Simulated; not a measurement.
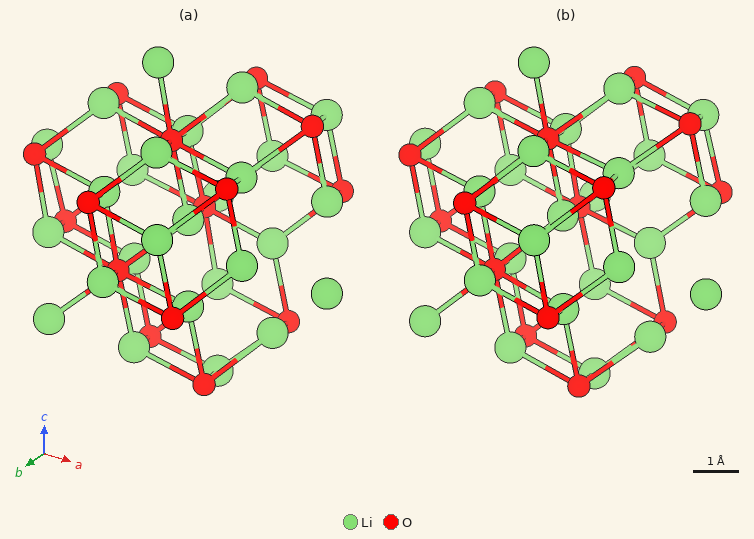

The structure of a defect cell of composition Li₆₄O₃₁ (cell charge −1) before (left) and after (right) a relaxation, at one scale.

The picture is a ball-and-stick view of the atoms within 4.2 Å of the atom that moves most (axes of the cell of the calculation), seen from a free direction.

Level of theory: DFT, PBEsol, PAW, plane waves. Settings: plane-wave cutoff 420 eV; k-point mesh 1 × 1 × 1; mesh shifted by (0.25, 0.25, 0.25); collinear spin; atoms relaxed in a fixed cell; force threshold 0.03 eV/Å; at most 80 steps.

Q: Summarise the run.

A: The atom that moves furthest is a Li atom (0.12 Å along [−2 0 3]). By element the largest moves are Li 0.12 Å, O 0.09 Å. The lattice vectors keep their values. Near-neighbour distances that change, for instance: Li–Li 2.261 → 2.405 Å, Li–Li 2.296 → 2.404 Å, Li–O 2.042 → 1.946 Å, Li–Li 2.319 → 2.224 Å. Among the angles between lasting bonds that change: O–Li–O 112.2° → 107.5°, O–Li–O 108.6° → 111.7°, O–Li–O 107.7° → 110.5°. Over 5 geometry steps the energy falls by 0.589 eV per cell of the calculation. The largest force component goes from 0.69 to 0.018 eV/Å.

Limits of the set-up: the cell is charged, on a uniform background, and energies carry no finite-size correction.

Timing: the PBEsol relaxation behind this (95 atoms in its input) took 4.7 s of wall time on one NVIDIA GB200 GPU, with 8 threads of Arm Neoverse V2. Launch command: `dft run in.yaml --threads 8 --pin off --max-ram 118750MiB --runs-dir r --events-out ev --progress --plain --backend cuda --devices 0, --max-vram 170GiB`. The host was shared with other jobs. The program was a development build.
